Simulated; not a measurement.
# LuC2: geometry relaxation (part 1 of 2)

The run: geometry relaxation of LuC2 (3 atoms in the cell). Method and program: DFT PBEsol, scalar-relativistic, plane waves, PAW, no spin polarisation.

The structure was built on a prototype by a generator; it need not be a known phase. Figures and captions count atoms from 1; the log counts them from 0 in places.

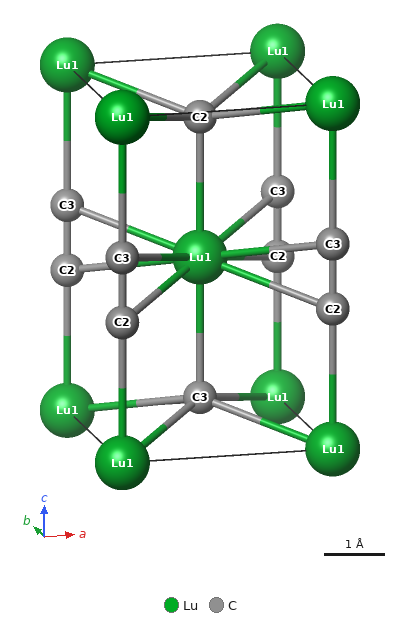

*The input geometry (ball-and-stick view of the cell 2 times as large as that of the calculation, set on its symmetry axes, seen slightly off an axis; atoms are numbered from 1 in the order of the input). An atom can appear more than once, as a periodic image.*

**The input**
```yaml
crystal:
  lattice:
    - [-1.8139395964, 1.8139395964, 2.9750474615]
    - [1.8139395964, -1.8139395964, 2.9750474615]
    - [1.8139395964, 1.8139395964, -2.9750474615]
  atoms:
    - { symbol: Lu, position: [0.0, 0.0, 0.0] }
    - { symbol: C, position: [0.406, 0.406, 0.0] }
    - { symbol: C, position: [0.594, 0.594, 0.0] }
basis:
  ecutwfc: 420
  ecutrho_ratio: 4
kpoints:
  mp_grid: { grid: [14, 14, 14] }
hamiltonian:
  xc: pbesol
scf:
  occupations: { method: gaussian, width: 0.05 }
output:
  forces: true
  stress: true
  eigenvalues: true
relax:
  f_tol: 0.01
  max_steps: 60
  cell: { stress_tol: 0.04 }
```

Launched with:
```bash
dft run input.yaml --threads 4 --pin off --max-ram 8192MiB --backend cpu --events-out ev --progress --plain --runs-dir out
```

**Output**
```
Engine: dft, aarch64-unknown-linux-gnu
Pseudopotentials: kind: paw
Pseudopotential: Lu, paw, valence charge 25, recommended cutoff 420 eV (normal), Lu.paw
Pseudopotential: C, paw, valence charge 4, recommended cutoff 420 eV (normal), C.paw
Functional definition: PBEsol
  exchange = pbesol_x
  correlation = pbesol_c
Crystal: 3 atoms, lattice volume = 39.156 Å³
Basis set: ecut = 420 eV, 765 PW (Γ), exchange–correlation on 54×54×54 points (8 copies of the dense FFT grid, shifted against one another)
Bands: 21, of which v1, the nominal top of the filled ones, is band 17 counted from 1 (16 counted from 0)
Symmetry: 16 space group operations
Space group: I4/mmm (ITA 139), of the structure as read, at distance tolerance 3.4e-5 Å
k-points: 244 of 2744
Non-local potential: Lu, projectors of the file, l = 0: 3, l = 1: 2, l = 2: 2, l = 3: 3
Non-local potential: C, projectors of the file, l = 0: 2, l = 1: 2, l = 2: 1
PAW form: soft (Blöchl's): semilocal exchange-correlation on the pseudo side does not see the compensation charge
PAW frozen core: Lu, regenerated for the run's functional, and the local potential with it (the file was generated under x = pbe(κ = 0.804, μ = 0.2195149727645171), c = pbe(β = 0.06672455060314922))
PAW frozen core: C, regenerated for the run's functional, and the local potential with it (the file was generated under x = pbe(κ = 0.804, μ = 0.2195149727645171), c = pbe(β = 0.06672455060314922))
PAW one-centre angular grid: Lu, 590 points (default); XC on 64 Gauss nodes
PAW one-centre angular grid: C, 110 points (default); XC on 64 Gauss nodes
Initial density: superposition of atomic densities (neutral atoms: chi_scale 0, normalization atom), corrected by the library's trained network
Initial wavefunctions: pseudopotential atomic-orbital guess
Functional: x = pbesol(κ = 0.804, μ = 0.12345679012345678), c = pbesol(β = 0.046)
SCF iter   1: F=—  HF=-15103.833917 eV  |F-HF|=—  |Δ(HF+E_count)|=         —  Δρ=7.33e-3  dr2=2.22e-2  ethr=1.77e-3  ⟨swp⟩=5.4  Hψ=28376  notcnv=0
preconditioner: auto → Kerker (q_TF=auto, 2.652 Å⁻¹)  [metal: Δε(μ)=0.016 eV  Ē_g=13.762 eV  σ=0.050 eV  W_gap=0.17  n_scr=14 (ndim 8)  ℏωp=33.0 eV  f_vac=0.000  D(μ)=0.95/eV (n_scr^D=8)]
SCF iter   2: F=—  HF=-15103.827022 eV  |F-HF|=—  |Δ(HF+E_count)|=   6.90e-3  Δρ=3.34e-3  dr2=5.01e-3  ethr=6.73e-5  ⟨swp⟩=2.7  Hψ=12147  notcnv=0  defer=79
SCF iter   3: F=—  HF=-15103.826830 eV  |F-HF|=—  |Δ(HF+E_count)|=   1.92e-4  Δρ=9.28e-4  dr2=2.56e-4  ethr=1.52e-5  ⟨swp⟩=2.4  Hψ=8919  notcnv=0  defer=79
SCF iter   4: F=—  HF=-15103.826707 eV  |F-HF|=—  |Δ(HF+E_count)|=   1.23e-4  Δρ=5.38e-4  dr2=1.24e-4  ethr=7.75e-7  ⟨swp⟩=3.3  Hψ=11994  notcnv=0  defer=79
SCF iter   5: F=—  HF=-15103.826657 eV  |F-HF|=—  |Δ(HF+E_count)|=   4.95e-5  Δρ=2.85e-4  dr2=4.12e-5  ethr=3.74e-7  ⟨swp⟩=2.6  Hψ=10605  notcnv=0  defer=79
SCF iter   6: F=—  HF=-15103.826651 eV  |F-HF|=—  |Δ(HF+E_count)|=   6.70e-6  Δρ=8.31e-5  dr2=4.06e-6  ethr=1.25e-7  ⟨swp⟩=2.3  Hψ=8492  notcnv=0  defer=82
SCF iter   7: F=—  HF=-15103.826649 eV  |F-HF|=—  |Δ(HF+E_count)|=   1.53e-6  Δρ=2.74e-5  dr2=3.09e-7  ethr=1.23e-8  ⟨swp⟩=2.4  Hψ=10080  notcnv=0  defer=82
SCF iter   8: F=-15103.826649 eV  HF=-15103.826649 eV  |F-HF|=2.36e-9  |Δ(HF+E_count)|=   7.64e-8  Δρ=6.37e-6  dr2=1.34e-8  ethr=3.03e-10  ⟨swp⟩=10.0  Hψ=33561  notcnv=0
SCF 1 converged in 8 iterations: F = -15103.826649 eV  dr2 = 1.34e-8
  greatest PAW one-centre occupation: 0.998 electrons in one spin orbital (limit 2), on the Lu atom at site 0 (counted from 0), in its partial waves of l = 0
relax step   1: F+E_penalty+E_count = -15103.82664905 eV  Δ(F+E_penalty+E_count) = +0.000e0 eV  max|allowed force component| = 1.936e1 eV/Å  Δτ_max = 0.0000 Å  P = +21.018 GPa  Ω = 39.156 Å³  (8 SCF iters, dr2 threshold 1.00e-7 eV, accepted)
Crystal: 3 atoms, lattice volume = 35.066 Å³
Basis set: ecut = 420 eV, 689 PW (Γ), exchange–correlation on 54×54×54 points (8 copies of the dense FFT grid, shifted against one another)
Initial density: handed on by an earlier stage of this run
Initial wavefunctions: those handed on with the density
iter 1 solved again at ethr=8.68e-4 eV; its pass at ethr=3.10e-3 eV (dr2=2.87e-1 eV) is discarded
SCF iter   1: F=—  HF=-15105.397583 eV  |F-HF|=—  |Δ(HF+E_count)|=         —  Δρ=3.71e-2  dr2=2.88e-1  ethr=8.68e-4  ⟨swp⟩=1.5  Hψ=47271  notcnv=0
preconditioner: auto → Kerker (q_TF=auto, 2.701 Å⁻¹)  [metal: Δε(μ)=0.027 eV  Ē_g=13.620 eV  σ=0.050 eV  W_gap=0.29  n_scr=14 (ndim 8)  ℏωp=34.9 eV  f_vac=0.000  D(μ)=0.59/eV (n_scr^D=0)]
SCF iter   2: F=—  HF=-15105.333980 eV  |F-HF|=—  |Δ(HF+E_count)|=   6.36e-2  Δρ=1.93e-2  dr2=7.56e-2  ethr=8.68e-4  ⟨swp⟩=3.5  Hψ=9726  notcnv=0
SCF iter   3: F=—  HF=-15105.320677 eV  |F-HF|=—  |Δ(HF+E_count)|=   1.33e-2  Δρ=5.52e-3  dr2=6.89e-3  ethr=2.29e-4  ⟨swp⟩=4.2  Hψ=12953  notcnv=0
SCF iter   4: F=—  HF=-15105.309331 eV  |F-HF|=—  |Δ(HF+E_count)|=   1.13e-2  Δρ=1.49e-3  dr2=6.32e-4  ethr=2.09e-5  ⟨swp⟩=3.0  Hψ=15929  notcnv=0  defer=105
SCF iter   5: F=—  HF=-15105.309208 eV  |F-HF|=—  |Δ(HF+E_count)|=   1.23e-4  Δρ=4.64e-4  dr2=5.78e-5  ethr=1.91e-6  ⟨swp⟩=3.5  Hψ=12864  notcnv=0  defer=105
SCF iter   6: F=—  HF=-15105.309192 eV  |F-HF|=—  |Δ(HF+E_count)|=   1.58e-5  Δρ=1.60e-4  dr2=8.82e-6  ethr=1.75e-7  ⟨swp⟩=3.0  Hψ=11731  notcnv=0  defer=105
SCF iter   7: F=—  HF=-15105.309193 eV  |F-HF|=—  |Δ(HF+E_count)|=   1.24e-6  Δρ=4.87e-5  dr2=5.24e-7  ethr=2.67e-8  ⟨swp⟩=2.5  Hψ=10039  notcnv=0  defer=105
SCF iter   8: F=-15105.309193 eV  HF=-15105.309193 eV  |F-HF|=7.68e-8  |Δ(HF+E_count)|=   4.00e-8  Δρ=1.08e-5  dr2=2.59e-8  ethr=9.09e-10  ⟨swp⟩=10.4  Hψ=35765  notcnv=0
SCF 2 converged in 8 iterations: F = -15105.309193 eV  dr2 = 2.59e-8
relax step   2: F+E_penalty+E_count = -15105.30919311 eV  Δ(F+E_penalty+E_count) = -1.483e0 eV  max|allowed force component| = 2.158e0 eV/Å  Δτ_max = 0.0815 Å  P = +11.618 GPa  Ω = 35.066 Å³  energy of the carried Pulay correction = +8.988e-3 eV  (8 SCF iters, dr2 threshold 3.00e-7 eV, accepted)
Crystal: 3 atoms, lattice volume = 36.830 Å³
Basis set: ecut = 420 eV, 745 PW (Γ), exchange–correlation on 54×54×54 points (8 copies of the dense FFT grid, shifted against one another)
iter 1 solved again at ethr=1.15e-4 eV; its pass at ethr=3.10e-3 eV (dr2=3.79e-2 eV) is discarded
SCF iter   1: F=—  HF=-15105.392316 eV  |F-HF|=—  |Δ(HF+E_count)|=         —  Δρ=9.55e-3  dr2=3.83e-2  ethr=1.15e-4  ⟨swp⟩=2.0  Hψ=41018  notcnv=0
preconditioner: auto → none  [insulator: Δε(μ)=0.074 eV  Ē_g=13.597 eV  σ=0.050 eV  W_gap=0.71  n_scr=14 (ndim 8)  ℏωp=34.1 eV  f_vac=0.000  D(μ)=0.45/eV (n_scr^D=0)  ε∞_Penn≈7.3]
SCF iter   2: F=—  HF=-15105.382002 eV  |F-HF|=—  |Δ(HF+E_count)|=   1.03e-2  Δρ=3.51e-3  dr2=6.34e-3  ethr=1.15e-4  ⟨swp⟩=4.3  Hψ=13591  notcnv=0  defer=1
SCF iter   3: F=—  HF=-15105.379600 eV  |F-HF|=—  |Δ(HF+E_count)|=   2.40e-3  Δρ=1.41e-3  dr2=3.73e-4  ethr=1.92e-5  ⟨swp⟩=3.8  Hψ=14614  notcnv=0  defer=91
SCF iter   4: F=—  HF=-15105.379440 eV  |F-HF|=—  |Δ(HF+E_count)|=   1.60e-4  Δρ=4.41e-4  dr2=4.96e-5  ethr=1.13e-6  ⟨swp⟩=3.4  Hψ=11980  notcnv=0  defer=91
SCF iter   5: F=—  HF=-15105.379425 eV  |F-HF|=—  |Δ(HF+E_count)|=   1.45e-5  Δρ=6.31e-5  dr2=6.42e-7  ethr=1.50e-7  ⟨swp⟩=2.8  Hψ=11131  notcnv=0  defer=91
SCF iter   6: F=-15105.379426 eV  HF=-15105.379426 eV  |F-HF|=4.35e-8  |Δ(HF+E_count)|=   8.05e-7  Δρ=1.88e-5  dr2=3.56e-8  ethr=9.09e-10  ⟨swp⟩=11.6  Hψ=39903  notcnv=0
SCF 3 converged in 6 iterations: F = -15105.379426 eV  dr2 = 3.56e-8
relax step   3: F+E_penalty+E_count = -15105.37942632 eV  Δ(F+E_penalty+E_count) = -7.023e-2 eV  max|allowed force component| = 9.115e-1 eV/Å  Δτ_max = 0.0009 Å  P = +1.988 GPa  Ω = 36.830 Å³  energy of the carried Pulay correction = +4.993e-3 eV  (6 SCF iters, dr2 threshold 3.00e-7 eV, accepted)
Crystal: 3 atoms, lattice volume = 37.045 Å³
iter 1 solved again at ethr=1.79e-5 eV; its pass at ethr=3.10e-3 eV (dr2=5.92e-3 eV) is discarded
SCF iter   1: F=—  HF=-15105.387278 eV  |F-HF|=—  |Δ(HF+E_count)|=         —  Δρ=3.92e-3  dr2=5.90e-3  ethr=1.79e-5  ⟨swp⟩=2.2  Hψ=35490  notcnv=0
preconditioner: auto → Kerker (q_TF=auto, 2.676 Å⁻¹)  [metal: Δε(μ)=0.020 eV  Ē_g=13.511 eV  σ=0.050 eV  W_gap=0.23  n_scr=14 (ndim 8)  ℏωp=34.0 eV  f_vac=0.000  D(μ)=0.65/eV (n_scr^D=0)]
SCF iter   2: F=—  HF=-15105.385827 eV  |F-HF|=—  |Δ(HF+E_count)|=   1.45e-3  Δρ=1.95e-3  dr2=1.41e-3  ethr=1.79e-5  ⟨swp⟩=2.0  Hψ=7909  notcnv=0
SCF iter   3: F=—  HF=-15105.385466 eV  |F-HF|=—  |Δ(HF+E_count)|=   3.62e-4  Δρ=5.96e-4  dr2=9.19e-5  ethr=4.29e-6  ⟨swp⟩=3.1  Hψ=11854  notcnv=0
SCF iter   4: F=—  HF=-15105.385311 eV  |F-HF|=—  |Δ(HF+E_count)|=   1.55e-4  Δρ=2.41e-4  dr2=2.46e-5  ethr=2.79e-7  ⟨swp⟩=3.1  Hψ=12577  notcnv=0
SCF iter   5: F=—  HF=-15105.385306 eV  |F-HF|=—  |Δ(HF+E_count)|=   4.52e-6  Δρ=6.42e-5  dr2=2.62e-6  ethr=7.47e-8  ⟨swp⟩=2.1  Hψ=8843  notcnv=0
SCF iter   6: F=-15105.385305 eV  HF=-15105.385305 eV  |F-HF|=3.89e-8  |Δ(HF+E_count)|=   8.67e-7  Δρ=2.17e-5  dr2=1.38e-7  ethr=9.09e-10  ⟨swp⟩=8.6  Hψ=43152  notcnv=0
SCF 4 converged in 6 iterations: F = -15105.385305 eV  dr2 = 1.38e-7
relax step   4: F+E_penalty+E_count = -15105.38530524 eV  Δ(F+E_penalty+E_count) = -5.879e-3 eV  max|allowed force component| = 2.802e-3 eV/Å  Δτ_max = 0.0074 Å  P = +0.007 GPa  Ω = 37.045 Å³  energy of the carried Pulay correction = +4.518e-3 eV  (6 SCF iters, dr2 threshold 3.00e-7 eV, accepted)
Crystal: 3 atoms, lattice volume = 36.983 Å³
Basis set: ecut = 420 eV, 747 PW (Γ), exchange–correlation on 54×54×54 points (8 copies of the dense FFT grid, shifted against one another)
iter 1 solved again at ethr=5.00e-7 eV; its pass at ethr=3.10e-3 eV (dr2=1.65e-4 eV) is discarded
SCF iter   1: F=—  HF=-15105.386210 eV  |F-HF|=—  |Δ(HF+E_count)|=         —  Δρ=5.73e-4  dr2=1.28e-4  ethr=5.00e-7  ⟨swp⟩=3.8  Hψ=42905  notcnv=0
preconditioner: auto → Kerker (q_TF=auto, 2.677 Å⁻¹)  [metal: Δε(μ)=0.015 eV  Ē_g=13.511 eV  σ=0.050 eV  W_gap=0.17  n_scr=14 (ndim 8)  ℏωp=34.0 eV  f_vac=0.000  D(μ)=0.56/eV (n_scr^D=0)]
SCF iter   2: F=—  HF=-15105.386180 eV  |F-HF|=—  |Δ(HF+E_count)|=   2.94e-5  Δρ=3.62e-4  dr2=5.87e-5  ethr=3.87e-7  ⟨swp⟩=1.5  Hψ=6547  notcnv=0
SCF iter   3: F=—  HF=-15105.386172 eV  |F-HF|=—  |Δ(HF+E_count)|=   8.58e-6  Δρ=1.66e-4  dr2=7.13e-6  ethr=1.78e-7  ⟨swp⟩=3.6  Hψ=12685  notcnv=0
SCF iter   4: F=—  HF=-15105.386157 eV  |F-HF|=—  |Δ(HF+E_count)|=   1.47e-5  Δρ=7.68e-5  dr2=1.19e-6  ethr=2.16e-8  ⟨swp⟩=3.2  Hψ=13137  notcnv=0
SCF iter   5: F=-15105.386157 eV  HF=-15105.386157 eV  |F-HF|=1.88e-7  |Δ(HF+E_count)|=   2.63e-8  Δρ=2.29e-5  dr2=2.94e-7  ethr=9.09e-10  ⟨swp⟩=10.1  Hψ=38119  notcnv=0
SCF 5 converged in 5 iterations: F = -15105.386157 eV  dr2 = 2.94e-7
relax step   5: F+E_penalty+E_count = -15105.38615682 eV  Δ(F+E_penalty+E_count) = -8.516e-4 eV  max|allowed force component| = 5.297e-3 eV/Å  Δτ_max = 0.0011 Å  P = -0.012 GPa  Ω = 36.983 Å³  energy of the carried Pulay correction = +4.656e-3 eV  (5 SCF iters, dr2 threshold 3.00e-7 eV, accepted)
Crystal: 3 atoms, lattice volume = 36.971 Å³
iter 1 solved again at ethr=9.51e-9 eV; its pass at ethr=3.10e-3 eV (dr2=3.14e-6 eV) is discarded
SCF iter   1: F=—  HF=-15105.386188 eV  |F-HF|=—  |Δ(HF+E_count)|=         —  Δρ=7.64e-5  dr2=2.51e-6  ethr=9.51e-9  ⟨swp⟩=3.2  Hψ=40142  notcnv=0
preconditioner: auto → Kerker (q_TF=auto, 2.677 Å⁻¹)  [metal: Δε(μ)=0.018 eV  Ē_g=13.514 eV  σ=0.050 eV  W_gap=0.20  n_scr=14 (ndim 8)  ℏωp=34.0 eV  f_vac=0.000  D(μ)=0.55/eV (n_scr^D=0)]
SCF iter   2: F=—  HF=-15105.386189 eV  |F-HF|=—  |Δ(HF+E_count)|=   8.85e-7  Δρ=4.90e-5  dr2=1.21e-6  ethr=7.60e-9  ⟨swp⟩=2.1  Hψ=7496  notcnv=0
SCF iter   3: F=—  HF=-15105.386189 eV  |F-HF|=—  |Δ(HF+E_count)|=   3.77e-9  Δρ=3.68e-5  dr2=4.09e-7  ethr=3.67e-9  ⟨swp⟩=3.6  Hψ=13210  notcnv=0
SCF iter   4: F=-15105.386189 eV  HF=-15105.386189 eV  |F-HF|=2.17e-9  |Δ(HF+E_count)|=   5.03e-7  Δρ=1.01e-5  dr2=2.00e-8  ethr=1.18e-10  ⟨swp⟩=8.1  Hψ=45235  notcnv=0
SCF 6 converged in 4 iterations: F = -15105.386189 eV  dr2 = 2.00e-8
relax step   6: F+E_penalty+E_count = -15105.38618870 eV  Δ(F+E_penalty+E_count) = -3.188e-5 eV  max|allowed force component| = 1.643e-3 eV/Å  Δτ_max = 0.0001 Å  P = -0.001 GPa  Ω = 36.971 Å³  energy of the carried Pulay correction = +4.681e-3 eV  (4 SCF iters, dr2 threshold 3.90e-8 eV, accepted)
Initial wavefunctions: pseudopotential atomic-orbital guess (no wavefunctions were taken with the density)
iter 1 solved again at ethr=8.08e-7 eV; its pass at ethr=3.10e-3 eV (dr2=2.67e-4 eV) is discarded
SCF iter   1: F=—  HF=-15105.383162 eV  |F-HF|=—  |Δ(HF+E_count)|=         —  Δρ=2.11e-4  dr2=2.50e-6  ethr=8.08e-7  ⟨swp⟩=4.0  Hψ=46851  notcnv=0
preconditioner: auto → Kerker (q_TF=auto, 2.677 Å⁻¹)  [metal: Δε(μ)=0.019 eV  Ē_g=13.514 eV  σ=0.050 eV  W_gap=0.21  n_scr=14 (ndim 8)  ℏωp=34.0 eV  f_vac=0.000  D(μ)=0.55/eV (n_scr^D=0)]
SCF iter   2: F=—  HF=-15105.383166 eV  |F-HF|=—  |Δ(HF+E_count)|=   4.44e-6  Δρ=1.18e-4  dr2=9.26e-7  ethr=7.58e-9  ⟨swp⟩=2.9  Hψ=11236  notcnv=0
SCF iter   3: F=—  HF=-15105.383168 eV  |F-HF|=—  |Δ(HF+E_count)|=   1.04e-6  Δρ=5.81e-5  dr2=1.58e-7  ethr=2.81e-9  ⟨swp⟩=2.3  Hψ=9884  notcnv=0
SCF iter   4: F=—  HF=-15105.383168 eV  |F-HF|=—  |Δ(HF+E_count)|=   2.77e-7  Δρ=7.60e-6  dr2=1.22e-8  ethr=4.80e-10  ⟨swp⟩=3.0  Hψ=12021  notcnv=0
SCF iter   5: F=—  HF=-15105.383168 eV  |F-HF|=—  |Δ(HF+E_count)|=   4.55e-9  Δρ=1.58e-6  dr2=5.12e-10  ethr=3.70e-11  ⟨swp⟩=2.3  Hψ=9321  notcnv=0
SCF iter   6: F=—  HF=-15105.383168 eV  |F-HF|=—  |Δ(HF+E_count)|=  2.24e-10  Δρ=6.18e-7  dr2=7.07e-11  ethr=1.55e-12  ⟨swp⟩=2.9  Hψ=9125  notcnv=0
SCF iter   7: F=—  HF=-15105.383168 eV  |F-HF|=—  |Δ(HF+E_count)|=  4.91e-11  Δρ=1.57e-7  dr2=1.24e-11  ethr=1.00e-12  ⟨swp⟩=8.6  Hψ=35120  notcnv=0
SCF iter   8: F=-15105.383168 eV  HF=-15105.383168 eV  |F-HF|=0.00e0  |Δ(HF+E_count)|=  1.82e-12  Δρ=7.06e-8  dr2=2.83e-12  ethr=1.00e-12  ⟨swp⟩=7.4  Hψ=31039  notcnv=0
SCF 7 converged in 8 iterations: F = -15105.383168 eV  dr2 = 2.83e-12
relax step   7: F+E_penalty+E_count = -15105.38316778 eV  Δ(F+E_penalty+E_count) = +3.021e-3 eV  max|allowed force component| = 2.381e-3 eV/Å  Δτ_max = 0.0000 Å  P = -0.167 GPa  Ω = 36.971 Å³  stress off target by 1.95e-1 GPa  SCF on the basis re-selected at this cell (its energy is not comparable with the rows above)  (8 SCF iters)
basis re-selected at this cell: Δ(F+E_penalty+E_count) = +3.021e-3 eV, ΔP = -0.166 GPa vs the last step (what re-selecting the basis moved, of the pressure what is left beyond the Pulay correction that the steps carried, after the strain that the cell walked since its last selection, with what the two solves' SCF thresholds leave and, on support functions, any second-order correction that the steps lacked; it is no measure of the basis error at this ecutwfc). This SCF's stress stands 1.95e-1 GPa from its target on what of the cell is left free (relax.cell.stress_tol is 4.00e-2 GPa) and its largest allowed force component is 2.38e-3 eV/Å (relax.f_tol is 1.00e-2 eV/Å): not within both, so this SCF does not close the relaxation
```

A run of the PBEsol cell relaxation behind this (3 atoms in its input) took 38 s (wall time) on 4 threads of Arm Neoverse V1, with a peak memory of 0.48 GiB. The host was shared with other jobs. The program was a development build.
